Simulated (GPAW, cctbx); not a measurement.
# CsCaF₃: does the functional change the density? PBE, LDA and r²SCAN

CsCaF₃ (space group Pm3̄m, No. 221); a = 4.558 Å. The same cell was run with PBE, LDA and r²SCAN in GPAW, and the bars show how far three structure factors of the conventional cell lie from those by PBE. The cell and the atoms were relaxed with PBE first. Core electrons are frozen as in free atoms, for r²SCAN as in those by PBE.

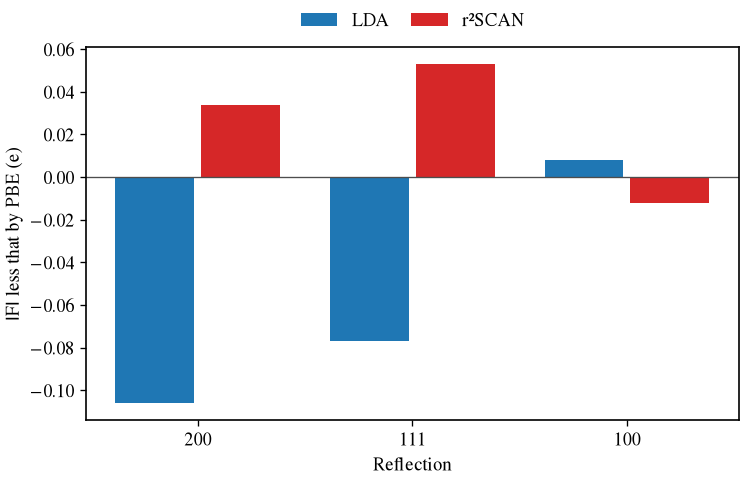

```
functional  F(200) (e)  F(111) (e)  F(100) (e)
       PBE      76.137      51.236      24.440
       LDA      76.031      51.159      24.448
    r²SCAN      76.171      51.289      24.428
```

The largest difference is −0.106 e, by LDA on 200. For comparison, bonding itself changes |F| of 200 by 0.730 e with PBE, so the choice of functional is a small correction to it.

Unless a measurement is named, the values are calculated.

Measured cost of the runs behind these results (CsCaF3), on shared hosts:

| program | run | level | atoms | k-mesh | cutoff | hardware | runs | wall time |
| --- | --- | --- | --- | --- | --- | --- | --- | --- |
| GPAW | SCF and density | PBE | 5 | 4×4×4 | 550 eV | 4 MPI ranks of AMD EPYC 9B45 (Zen 5) | 1 | 4.5 s |
| cctbx | structure factors | – | – | – | – | 1 thread of AMD EPYC 9B45 (Zen 5) | 3 | 0.16 to 0.75 s each |
| GPAW | SCF and density | LDA | 5 | 4×4×4 | 550 eV | 4 MPI ranks of AMD EPYC 9B45 (Zen 5) | 1 | 4.5 s |
| GPAW | SCF and density | r2SCAN | 5 | 4×4×4 | 550 eV | 4 MPI ranks of AMD EPYC 9B45 (Zen 5) | 1 | 19 s |

Each time is that of one step. Some steps read the files of earlier runs, which need not all be listed here.
